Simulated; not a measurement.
# Resistance against thickness: Au(110) / Al(110) / Au(110)

Runs of an Au(110) / Al(110) / Au(110), by LDA; each point is a run of its own. All parts share one lattice in the plane, so those that would have another are stretched or squeezed there. The atoms stand where they were built, without relaxation. Spin–orbit coupling is left out.

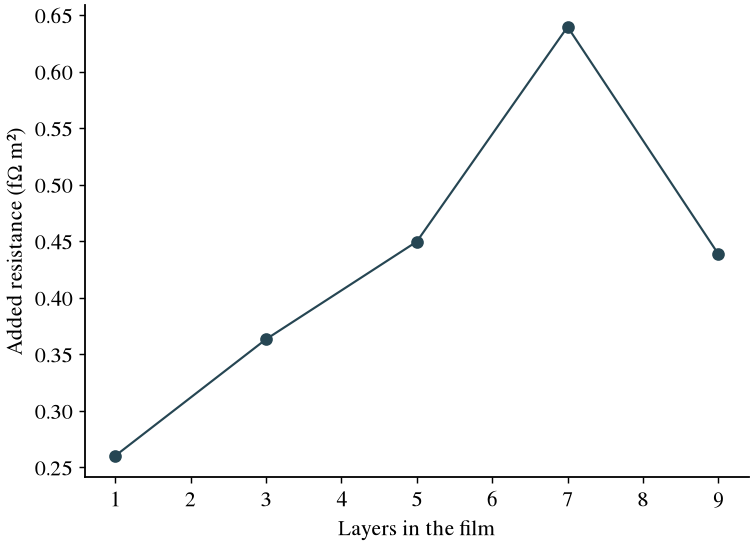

It goes from 0.26 fΩ m² at 1 to 0.44 at 9, most of it within the first steps. This is what the junction has beyond the resistance of the perfect lead, a small difference of large numbers; by the program's own error estimates single points can be off by 0.1 fΩ m².

```
Layers in the film  Added resistance (fΩ m²)
                 1                     0.260
                 3                     0.363
                 5                     0.450
                 7                     0.640
                 9                     0.438
```

Unless a measurement is named, the values are calculated.

Measured cost of this study's runs, whether or not they are used above (SCF and transmission, LDA, cutoff 420 eV), all on 4 threads of Arm Neoverse V2, shared host:

| formula | atoms | k-mesh | wall time |
| --- | --- | --- | --- |
| AlAu12 | 13 | 13×9×2 | 10 min |
| AlAu4 | 15 | 13×9×2 | 4.5 min |
| Al5Au12 | 17 | 13×9×1 | 4.6 min |
| Al7Au12 | 19 | 13×9×1 | 5 min |
| Al3Au4 | 21 | 13×9×1 | 5.6 min |
